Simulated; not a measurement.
**Run report: Ti, geometry relaxation (part 1 of 2)**

- system: Ti (P6₃/mmc, 2 atoms in the cell)
- method: DFT, PBEsol, plane waves, PAW, no spin polarisation

Figures and captions count atoms from 1; the log counts them from 0 in places.

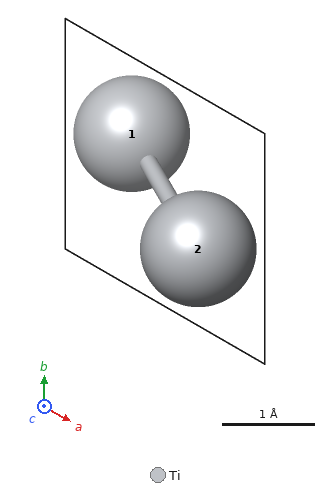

*The input geometry (ball-and-stick view of the cell of the calculation, along the c axis; atoms are numbered from 1 in the order of the input). An atom can appear more than once, as a periodic image.*

Near neighbours in the periodic cell (some may lie outside the picture): Ti has 12 Ti at 2.46 to 2.51 Å.

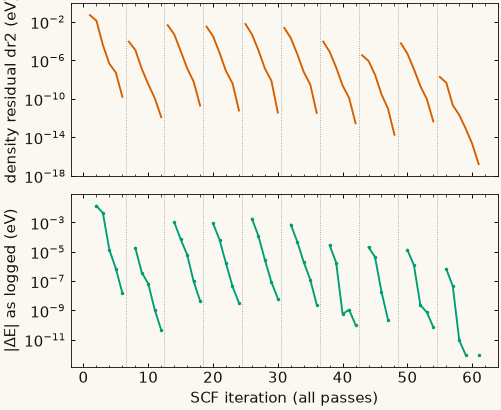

*Convergence of the self-consistent field: density residual dr2 and size of the energy change against the SCF iteration. The dotted lines part the SCF passes of the relaxation: geometry steps, rejected trials and re-solves on a re-selected basis.*

The 10 passes take 6 to 7 iterations each, 61 in all.

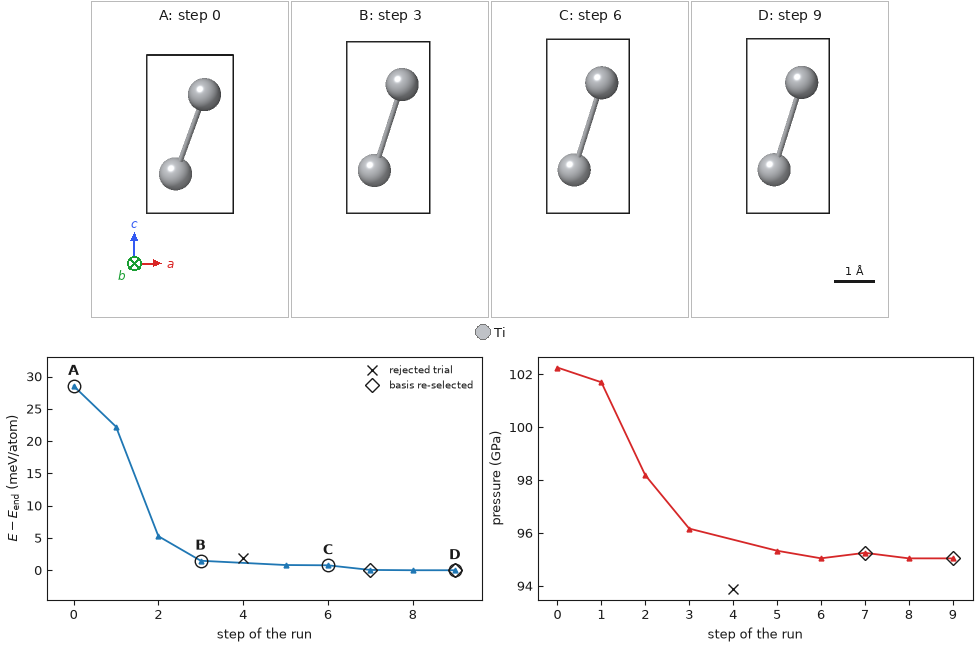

*Frames of the relaxation (ball-and-stick view of the cell of the calculation, along the b axis) above the curves, on which the letters mark them (the first geometry is step 0 here and step 1 in the log).*

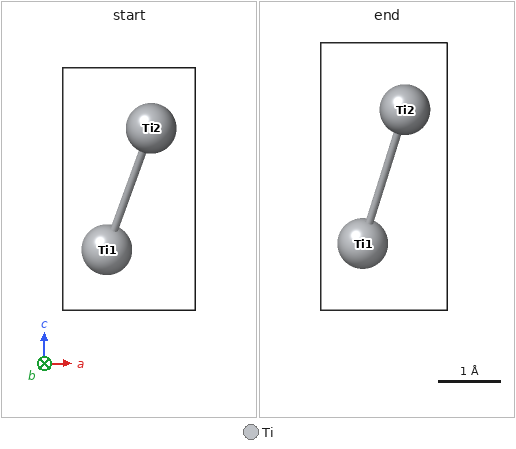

*Before (left) and after (right) the relaxation, at one scale (ball-and-stick view of the cell of the calculation, along the b axis).*

Over 7 geometry steps the energy falls by 28.5 meV per atom. All forces vanish by symmetry, so only the cell relaxes. Pressure: 102.26 GPa at the start and 95.04 GPa at the end. The line search rejected the trial step at point 4 (counted from 0) and went back. 1 further SCF at an unchanged geometry re-selected the plane-wave basis for the new cell. No atom moves by more than 0.005 Å relative to the cell. The drawn cell changes at constant volume: a = b 2.513 → 2.394 Å (−4.8 %), c 3.976 → 4.384 Å (+10.3 %). Among the contacts that change: Ti1–Ti2 2.461 → 2.591 Å, Ti1–Ti1 2.513 → 2.394 Å. The space group stays P6_3/mmc (No. 194). The energy change given includes the shifts at the re-selections in mid-walk, which come without any move. A last SCF at the same geometry on a re-selected plane-wave basis shifts the energy by next to nothing (0.0 meV per atom). (Atoms are counted from 1 in the order of the input.)

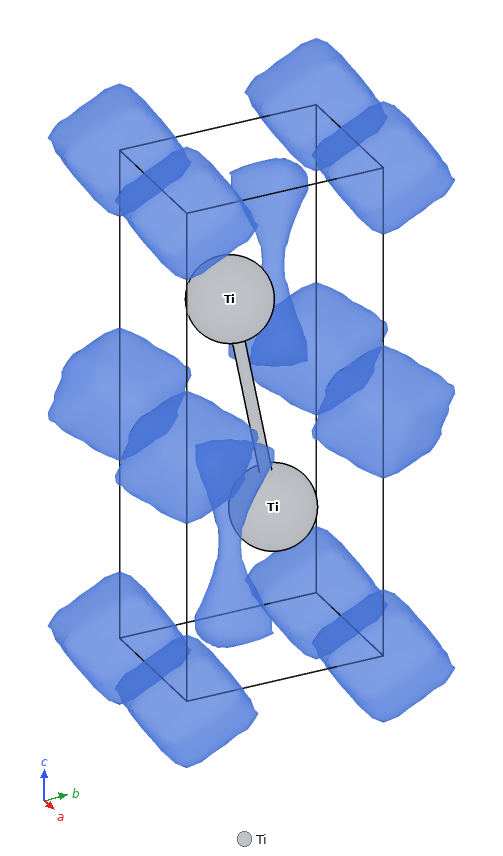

*Isosurface of the ELF at 0.4 (blue), seen slightly off an axis. Core shells and regions of very low density are left out. Sticks mark near contacts. The outline is the cell set on symmetry axes.*

Along the contacts the grid gives the following. Ti–Ti (2.39 Å): the ELF is about 0.15 at the midpoint; no shared electron pair. Ti–Ti (2.59 Å): the ELF is about 0.20 at the midpoint; no localised pair between them. Core electrons are frozen (PAW), so the fields are smoothed inside the atomic spheres.

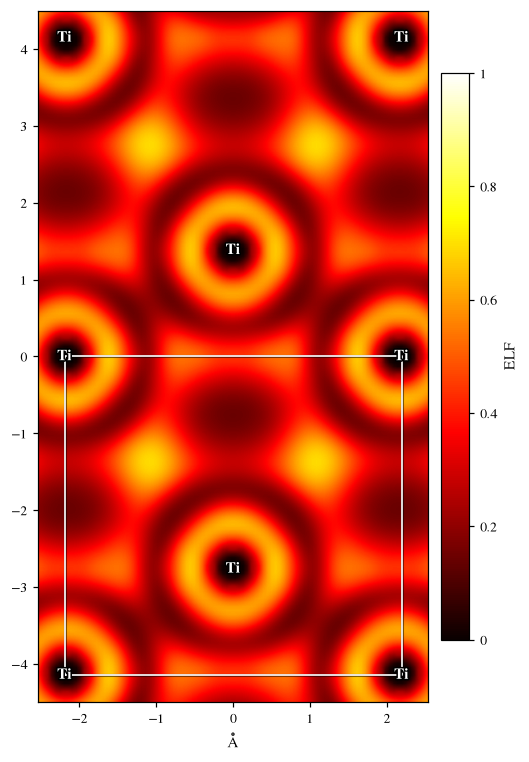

*Electron localisation function on the (110) plane of the conventional cell.*

The section cuts through Ti sites. Ti–Ti (2.59 Å): the ELF is about 0.20 at the midpoint (no localised pair between them).The strong features right at Ti lie inside the PAW spheres (semicore, d or f shells) and say nothing about bonding.

These pictures come from the run below.

Input
```yaml
crystal:
  lattice:
    - [2.51340409, 0.0, 0.0]
    - [-1.256702045, 2.1766717919, 0.0]
    - [0.0, 0.0, 3.9764843925]
  atoms:
    - { symbol: Ti, position: [0.3333333333, 0.6666666667, 0.25] }
    - { symbol: Ti, position: [0.6666666667, 0.3333333333, 0.75] }
kpoints:
  mp_grid: { grid: [17, 17, 9] }
scf:
  occupations: { method: fermi_dirac, width: 0.08 }
hamiltonian:
  xc: pbesol
  pseudopotentials: { kind: paw }
output:
  forces: true
  stress: true
  write_density: true
  write_potential: true
  elf: true
  volumetric_format: npy
relax:
  f_tol: 0.005
  max_steps: 30
  cell: { stress_tol: 0.27, fix: [volume] }
  max_displacement: 0.1
```

Run as:
```bash
dft run input.yaml --threads 1 --pin off --max-ram 2048MiB --backend cpu --events-out ev --progress --plain --runs-dir out
```

What the program printed
```
Engine: dft, aarch64-unknown-linux-gnu
Pseudopotentials: kind: paw
Pseudopotential: Ti, paw, valence charge 12, recommended cutoff 420 eV (normal), Ti.paw
Functional definition: PBEsol
  exchange = pbesol_x
  correlation = pbesol_c
Crystal: 2 atoms, lattice volume = 21.755 Å³
Basis set: ecut = 420 eV, 415 PW (Γ), exchange–correlation on 36×36×54 points (8 copies of the dense FFT grid, shifted against one another)
Bands: 16, of which v1, the nominal top of the filled ones, is band 12 counted from 1 (11 counted from 0)
Symmetry: 24 space group operations
Space group: P63/mmc (ITA 194), of the structure as read, at distance tolerance 2.8e-5 Å
k-points: 165 of 2601
Non-local potential: Ti, projectors of the file, l = 0: 3, l = 1: 2, l = 2: 3, l = 3: 1
PAW form: soft (Blöchl's): semilocal exchange-correlation on the pseudo side does not see the compensation charge
PAW frozen core: Ti, regenerated for the run's functional, and the local potential with it (the file was generated under x = pbe(κ = 0.804, μ = 0.2195149727645171), c = pbe(β = 0.06672455060314922))
PAW one-centre angular grid: Ti, 590 points (default); XC on 64 Gauss nodes
Initial density: superposition of atomic densities (neutral atoms: chi_scale 0, normalization atom), corrected by the library's trained network
Initial wavefunctions: pseudopotential atomic-orbital guess
Functional: x = pbesol(κ = 0.804, μ = 0.12345679012345678), c = pbesol(β = 0.046)
SCF iter   1: F=—  HF=-4945.051328 eV  |F-HF|=—  |Δ(HF+E_count)|=         —  Δρ=1.66e-2  dr2=4.79e-2  ethr=1.77e-3  ⟨swp⟩=4.3  Hψ=11614  notcnv=0
preconditioner: auto → none  [metal: Δε(μ)=0.010 eV  Ē_g=22.021 eV  σ=0.080 eV  W_gap=0.03  n_scr=2 (ndim 8)  ℏωp=35.6 eV  f_vac=0.000  D(μ)=1.72/eV (n_scr^D=22)  sad-step TF]
SCF iter   2: F=—  HF=-4945.037741 eV  |F-HF|=—  |Δ(HF+E_count)|=   1.36e-2  Δρ=8.42e-3  dr2=1.24e-2  ethr=1.99e-4  ⟨swp⟩=2.1  Hψ=4577  notcnv=0
SCF iter   3: F=—  HF=-4945.033356 eV  |F-HF|=—  |Δ(HF+E_count)|=   4.39e-3  Δρ=5.76e-4  dr2=3.70e-5  ethr=5.17e-5  ⟨swp⟩=3.0  Hψ=5187  notcnv=0
SCF iter   4: F=—  HF=-4945.033369 eV  |F-HF|=—  |Δ(HF+E_count)|=   1.34e-5  Δρ=5.32e-5  dr2=4.22e-7  ethr=1.54e-7  ⟨swp⟩=2.3  Hψ=3838  notcnv=0
iter 5 did not close the SCF: its close was put off for the readings that it lacked (scf_convergence_deferred on its scf_iter line)
SCF iter   5: F=-4945.033370 eV  HF=-4945.033370 eV  |F-HF|=2.99e-8  |Δ(HF+E_count)|=   7.04e-7  Δρ=2.01e-5  dr2=5.09e-8  ethr=1.76e-9  ⟨swp⟩=2.2  Hψ=4689  notcnv=0
SCF iter   6: F=-4945.033370 eV  HF=-4945.033370 eV  |F-HF|=3.73e-11  |Δ(HF+E_count)|=   1.53e-8  Δρ=1.40e-6  dr2=1.58e-10  ethr=2.12e-10  ⟨swp⟩=4.4  Hψ=13206  notcnv=0
SCF 1 converged in 6 iterations: F = -4945.033370 eV  dr2 = 1.58e-10
  greatest PAW one-centre occupation: 0.999 electrons in one spin orbital (limit 2), on the Ti atom at site 1 (counted from 0), in its partial waves of l = 0
relax step   1: F+E_penalty+E_count = -4945.03336963 eV  Δ(F+E_penalty+E_count) = +0.000e0 eV  max|allowed force component| = 3.701e-16 eV/Å  Δτ_max = 0.0000 Å  P = +102.257 GPa  Ω = 21.755 Å³  fix = [volume]  reactions: volume +102.257 GPa  (6 SCF iters, accepted)
Basis set: ecut = 420 eV, 403 PW (Γ), exchange–correlation on 36×36×54 points (8 copies of the dense FFT grid, shifted against one another)
Initial density: handed on by an earlier stage of this run
Initial wavefunctions: those handed on with the density
iter 1 solved again at ethr=3.61e-7 eV; its pass at ethr=3.10e-3 eV (dr2=8.66e-5 eV) is discarded
SCF iter   1: F=—  HF=-4945.045995 eV  |F-HF|=—  |Δ(HF+E_count)|=         —  Δρ=8.54e-4  dr2=8.40e-5  ethr=3.61e-7  ⟨swp⟩=1.9  Hψ=19063  notcnv=0
preconditioner: auto → none  [metal: Δε(μ)=0.006 eV  Ē_g=22.060 eV  σ=0.080 eV  W_gap=0.02  n_scr=2 (ndim 8)  ℏωp=35.6 eV  f_vac=0.000  D(μ)=1.74/eV (n_scr^D=22)]
SCF iter   2: F=—  HF=-4945.045976 eV  |F-HF|=—  |Δ(HF+E_count)|=   1.88e-5  Δρ=3.72e-4  dr2=1.15e-5  ethr=3.50e-7  ⟨swp⟩=1.2  Hψ=2790  notcnv=0
iter 3 did not close the SCF: its close was put off for the readings that it lacked (scf_convergence_deferred on its scf_iter line)
SCF iter   3: F=-4945.045976 eV  HF=-4945.045976 eV  |F-HF|=5.32e-8  |Δ(HF+E_count)|=   3.78e-7  Δρ=4.76e-5  dr2=1.26e-7  ethr=4.80e-8  ⟨swp⟩=1.8  Hψ=3111  notcnv=0
iter 4 did not close the SCF: its close was put off for the readings that it lacked (scf_convergence_deferred on its scf_iter line)
SCF iter   4: F=-4945.045976 eV  HF=-4945.045976 eV  |F-HF|=2.99e-10  |Δ(HF+E_count)|=   6.58e-8  Δρ=6.88e-6  dr2=3.19e-9  ethr=5.25e-10  ⟨swp⟩=2.3  Hψ=3744  notcnv=0
iter 5 did not close the SCF: its close was put off for the readings that it lacked (scf_convergence_deferred on its scf_iter line)
SCF iter   5: F=-4945.045976 eV  HF=-4945.045976 eV  |F-HF|=2.09e-11  |Δ(HF+E_count)|=   1.09e-9  Δρ=1.30e-6  dr2=1.17e-10  ethr=1.33e-11  ⟨swp⟩=2.3  Hψ=4552  notcnv=0
SCF iter   6: F=-4945.045976 eV  HF=-4945.045976 eV  |F-HF|=9.09e-13  |Δ(HF+E_count)|=  4.55e-11  Δρ=1.40e-7  dr2=1.22e-12  ethr=1.00e-12  ⟨swp⟩=3.3  Hψ=11490  notcnv=0
SCF 2 converged in 6 iterations: F = -4945.045976 eV  dr2 = 1.22e-12
relax step   2: F+E_penalty+E_count = -4945.04597601 eV  Δ(F+E_penalty+E_count) = -1.261e-2 eV  max|allowed force component| = 2.961e-16 eV/Å  Δτ_max = 0.0000 Å  P = +101.701 GPa  Ω = 21.755 Å³  energy of the carried Pulay correction = +5.669e-7 eV  fix = [volume]  reactions: volume +101.701 GPa  (6 SCF iters, dr2 threshold 2.00e-7 eV, accepted)
Basis set: ecut = 420 eV, 405 PW (Γ), exchange–correlation on 36×36×54 points (8 copies of the dense FFT grid, shifted against one another)
iter 1 solved again at ethr=1.77e-5 eV; its pass at ethr=3.10e-3 eV (dr2=4.24e-3 eV) is discarded
SCF iter   1: F=—  HF=-4945.081046 eV  |F-HF|=—  |Δ(HF+E_count)|=         —  Δρ=5.33e-3  dr2=4.31e-3  ethr=1.77e-5  ⟨swp⟩=1.3  Hψ=18825  notcnv=0
preconditioner: auto → none  [metal: Δε(μ)=0.000 eV  Ē_g=22.054 eV  σ=0.080 eV  W_gap=0.00  n_scr=2 (ndim 8)  ℏωp=35.6 eV  f_vac=0.000  D(μ)=1.56/eV (n_scr^D=22)]
SCF iter   2: F=—  HF=-4945.079969 eV  |F-HF|=—  |Δ(HF+E_count)|=   1.08e-3  Δρ=2.16e-3  dr2=4.88e-4  ethr=1.77e-5  ⟨swp⟩=2.2  Hψ=3217  notcnv=0
SCF iter   3: F=—  HF=-4945.079899 eV  |F-HF|=—  |Δ(HF+E_count)|=   7.02e-5  Δρ=3.54e-4  dr2=9.13e-6  ethr=2.03e-6  ⟨swp⟩=1.5  Hψ=2944  notcnv=0
SCF iter   4: F=—  HF=-4945.079892 eV  |F-HF|=—  |Δ(HF+E_count)|=   6.35e-6  Δρ=5.05e-5  dr2=1.44e-7  ethr=3.81e-8  ⟨swp⟩=2.2  Hψ=3540  notcnv=0
iter 5 did not close the SCF: its close was put off for the readings that it lacked (scf_convergence_deferred on its scf_iter line)
SCF iter   5: F=-4945.079893 eV  HF=-4945.079893 eV  |F-HF|=4.17e-9  |Δ(HF+E_count)|=   9.52e-8  Δρ=1.01e-5  dr2=6.08e-9  ethr=5.99e-10  ⟨swp⟩=2.5  Hψ=4695  notcnv=0
SCF iter   6: F=-4945.079893 eV  HF=-4945.079893 eV  |F-HF|=4.55e-12  |Δ(HF+E_count)|=   4.51e-9  Δρ=5.53e-7  dr2=1.94e-11  ethr=2.53e-11  ⟨swp⟩=4.0  Hψ=13683  notcnv=0
SCF 3 converged in 6 iterations: F = -4945.079893 eV  dr2 = 1.94e-11
relax step   3: F+E_penalty+E_count = -4945.07989256 eV  Δ(F+E_penalty+E_count) = -3.392e-2 eV  max|allowed force component| = 1.480e-16 eV/Å  Δτ_max = 0.0000 Å  P = +98.186 GPa  Ω = 21.755 Å³  energy of the carried Pulay correction = +3.249e-6 eV  fix = [volume]  reactions: volume +98.186 GPa  (6 SCF iters, dr2 threshold 2.00e-7 eV, accepted)
Basis set: ecut = 420 eV, 393 PW (Γ), exchange–correlation on 36×36×54 points (8 copies of the dense FFT grid, shifted against one another)
iter 1 solved again at ethr=1.24e-5 eV; its pass at ethr=3.10e-3 eV (dr2=2.98e-3 eV) is discarded
SCF iter   1: F=—  HF=-4945.088434 eV  |F-HF|=—  |Δ(HF+E_count)|=         —  Δρ=4.10e-3  dr2=3.01e-3  ethr=1.24e-5  ⟨swp⟩=1.2  Hψ=19490  notcnv=0
preconditioner: auto → none  [metal: Δε(μ)=0.033 eV  Ē_g=22.054 eV  σ=0.080 eV  W_gap=0.10  n_scr=2 (ndim 8)  ℏωp=35.6 eV  f_vac=0.000  D(μ)=1.35/eV (n_scr^D=22)]
SCF iter   2: F=—  HF=-4945.087564 eV  |F-HF|=—  |Δ(HF+E_count)|=   8.70e-4  Δρ=1.57e-3  dr2=3.04e-4  ethr=1.24e-5  ⟨swp⟩=2.2  Hψ=3286  notcnv=0
SCF iter   3: F=—  HF=-4945.087498 eV  |F-HF|=—  |Δ(HF+E_count)|=   6.63e-5  Δρ=2.77e-4  dr2=5.86e-6  ethr=1.27e-6  ⟨swp⟩=1.8  Hψ=3150  notcnv=0
SCF iter   4: F=—  HF=-4945.087496 eV  |F-HF|=—  |Δ(HF+E_count)|=   1.59e-6  Δρ=3.51e-5  dr2=7.10e-8  ethr=2.44e-8  ⟨swp⟩=2.4  Hψ=3885  notcnv=0
iter 5 did not close the SCF: its close was put off for the readings that it lacked (scf_convergence_deferred on its scf_iter line)
SCF iter   5: F=-4945.087496 eV  HF=-4945.087496 eV  |F-HF|=2.93e-9  |Δ(HF+E_count)|=   4.40e-8  Δρ=8.25e-6  dr2=4.07e-9  ethr=2.96e-10  ⟨swp⟩=2.6  Hψ=4757  notcnv=0
SCF iter   6: F=-4945.087496 eV  HF=-4945.087496 eV  |F-HF|=9.09e-13  |Δ(HF+E_count)|=   3.17e-9  Δρ=3.17e-7  dr2=5.90e-12  ethr=1.69e-11  ⟨swp⟩=4.0  Hψ=13864  notcnv=0
SCF 4 converged in 6 iterations: F = -4945.087496 eV  dr2 = 5.90e-12
relax step   4: F+E_penalty+E_count = -4945.08749603 eV  Δ(F+E_penalty+E_count) = -7.603e-3 eV  max|allowed force component| = 3.331e-16 eV/Å  Δτ_max = 0.0000 Å  P = +96.168 GPa  Ω = 21.755 Å³  energy of the carried Pulay correction = +4.755e-6 eV  fix = [volume]  reactions: volume +96.168 GPa  (6 SCF iters, dr2 threshold 2.00e-7 eV, accepted)
Basis set: ecut = 420 eV, 411 PW (Γ), exchange–correlation on 36×36×54 points (8 copies of the dense FFT grid, shifted against one another)
iter 1 solved again at ethr=2.34e-5 eV; its pass at ethr=3.10e-3 eV (dr2=5.61e-3 eV) is discarded
SCF iter   1: F=—  HF=-4945.088572 eV  |F-HF|=—  |Δ(HF+E_count)|=         —  Δρ=5.24e-3  dr2=5.68e-3  ethr=2.34e-5  ⟨swp⟩=1.1  Hψ=19165  notcnv=0
preconditioner: auto → none  [metal: Δε(μ)=0.034 eV  Ē_g=22.118 eV  σ=0.080 eV  W_gap=0.11  n_scr=2 (ndim 8)  ℏωp=35.6 eV  f_vac=0.000  D(μ)=1.12/eV (n_scr^D=10)]
SCF iter   2: F=—  HF=-4945.086760 eV  |F-HF|=—  |Δ(HF+E_count)|=   1.81e-3  Δρ=1.82e-3  dr2=4.83e-4  ethr=2.34e-5  ⟨swp⟩=2.1  Hψ=3387  notcnv=0
SCF iter   3: F=—  HF=-4945.086640 eV  |F-HF|=—  |Δ(HF+E_count)|=   1.20e-4  Δρ=3.70e-4  dr2=1.10e-5  ethr=2.01e-6  ⟨swp⟩=2.1  Hψ=3595  notcnv=0
SCF iter   4: F=—  HF=-4945.086637 eV  |F-HF|=—  |Δ(HF+E_count)|=   2.82e-6  Δρ=4.85e-5  dr2=1.36e-7  ethr=4.58e-8  ⟨swp⟩=2.3  Hψ=3842  notcnv=0
iter 5 did not close the SCF: its close was put off for the readings that it lacked (scf_convergence_deferred on its scf_iter line)
SCF iter   5: F=-4945.086638 eV  HF=-4945.086638 eV  |F-HF|=6.07e-9  |Δ(HF+E_count)|=   8.68e-8  Δρ=1.14e-5  dr2=7.55e-9  ethr=5.68e-10  ⟨swp⟩=2.5  Hψ=4796  notcnv=0
SCF iter   6: F=-4945.086638 eV  HF=-4945.086638 eV  |F-HF|=9.09e-13  |Δ(HF+E_count)|=   6.44e-9  Δρ=2.59e-7  dr2=3.66e-12  ethr=3.15e-11  ⟨swp⟩=4.3  Hψ=14130  notcnv=0
SCF 5 converged in 6 iterations: F = -4945.086638 eV  dr2 = 3.66e-12
relax step   5: F+E_penalty+E_count = -4945.08663751 eV  Δ(F+E_penalty+E_count) = +8.585e-4 eV  max|allowed force component| = 1.480e-16 eV/Å  Δτ_max = 0.0000 Å  P = +93.896 GPa  Ω = 21.755 Å³  energy of the carried Pulay correction = +6.449e-6 eV  fix = [volume]  (6 SCF iters, dr2 threshold 2.00e-7 eV, rejected (line search))
iter 1 solved again at ethr=9.68e-6 eV; its pass at ethr=3.10e-3 eV (dr2=2.32e-3 eV) is discarded
SCF iter   1: F=—  HF=-4945.089578 eV  |F-HF|=—  |Δ(HF+E_count)|=         —  Δρ=3.34e-3  dr2=2.25e-3  ethr=9.68e-6  ⟨swp⟩=1.8  Hψ=18473  notcnv=0
preconditioner: auto → none  [metal: Δε(μ)=0.024 eV  Ē_g=22.087 eV  σ=0.080 eV  W_gap=0.08  n_scr=2 (ndim 8)  ℏωp=35.6 eV  f_vac=0.000  D(μ)=1.25/eV (n_scr^D=10)]
SCF iter   2: F=—  HF=-4945.088868 eV  |F-HF|=—  |Δ(HF+E_count)|=   7.11e-4  Δρ=1.16e-3  dr2=1.98e-4  ethr=9.38e-6  ⟨swp⟩=2.2  Hψ=3387  notcnv=0
SCF iter   3: F=—  HF=-4945.088819 eV  |F-HF|=—  |Δ(HF+E_count)|=   4.86e-5  Δρ=2.30e-4  dr2=4.33e-6  ethr=8.24e-7  ⟨swp⟩=2.0  Hψ=3510  notcnv=0
SCF iter   4: F=—  HF=-4945.088821 eV  |F-HF|=—  |Δ(HF+E_count)|=   1.93e-6  Δρ=3.06e-5  dr2=5.85e-8  ethr=1.81e-8  ⟨swp⟩=2.3  Hψ=3698  notcnv=0
SCF iter   5: F=—  HF=-4945.088821 eV  |F-HF|=—  |Δ(HF+E_count)|=   1.27e-7  Δρ=7.22e-6  dr2=3.04e-9  ethr=2.44e-10  ⟨swp⟩=2.3  Hψ=4719  notcnv=0
SCF iter   6: F=-4945.088821 eV  HF=-4945.088821 eV  |F-HF|=9.09e-13  |Δ(HF+E_count)|=   2.46e-9  Δρ=2.32e-7  dr2=3.37e-12  ethr=2.43e-12  ⟨swp⟩=5.9  Hψ=12641  notcnv=0
SCF 6 converged in 6 iterations: F = -4945.088821 eV  dr2 = 3.37e-12
```

The run behind this (2 atoms in its input) took 40 s (wall time) on one thread of Arm Neoverse V1, with a peak memory of 0.35 GiB. The host was shared, so the time is rough. The program was a development build.
